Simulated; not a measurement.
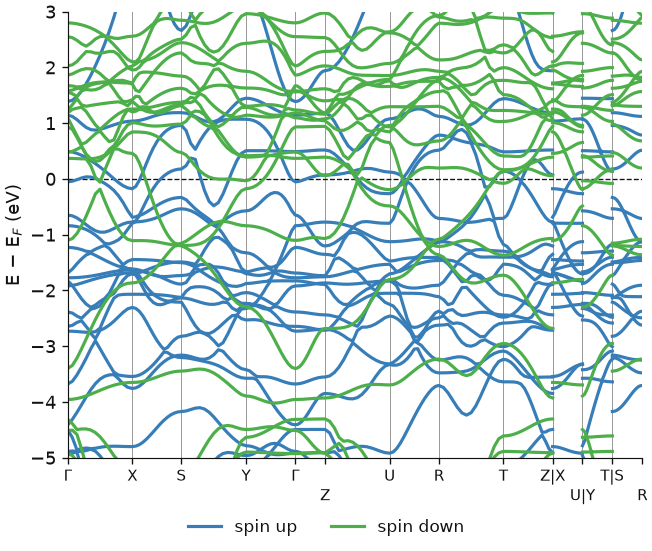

Band structure. Energies are counted from the Fermi level.

Question: What lattice type does the k path imply?

Answer: A primitive orthorhombic lattice: the path Γ–X–S–Y–Γ–Z–U–R–T–Z|X–U|Y–T|S–R runs through the special points of its Brillouin zone.

System: MnO, space group Pmmm (No. 47), 6 atoms in the cell.

```xyz
6
Lattice="2.8722 0.0000 0.0000 0.0000 3.7674 0.0000 0.0000 0.0000 6.2063" Properties=species:S:1:pos:R:3 pbc="T T T"
Mn    1.4361    1.8837    1.4129
Mn    1.4361    1.8837    4.7934
Mn    0.0000    0.0000    3.1031
O     1.4361    0.0000    1.7963
O     0.0000    1.8837    0.0000
O     1.4361    0.0000    4.4100
```

Method: DFT PBE, scalar-relativistic, plane waves, PAW, spin-polarised, 14×10×6 k mesh, 420 eV cutoff, Gaussian smearing of 0.1 eV.

Question: Is there a gap at the Fermi level?

Answer: A metal: bands cross the Fermi level along this path.

Question: Which levels at R lie nearest to the Fermi level?

Answer: At R the nearest levels lie 0.71 eV below and 0.19 eV above the Fermi level.

The structure is an invented one, so it need not be a known or stable phase. A lower state was found for this cell.

Cost: the run behind this (6 atoms in its input, 2 SCF iterations) needed 3.3 min of wall time on one thread of Arm Neoverse V1, with a peak memory of 0.99 GiB. The command was `dft run input.yaml --threads 1 --pin off --max-ram 2560MiB --backend cpu --events-out ev --progress --plain --runs-dir out`. The host was shared with other jobs. The program was a development build.
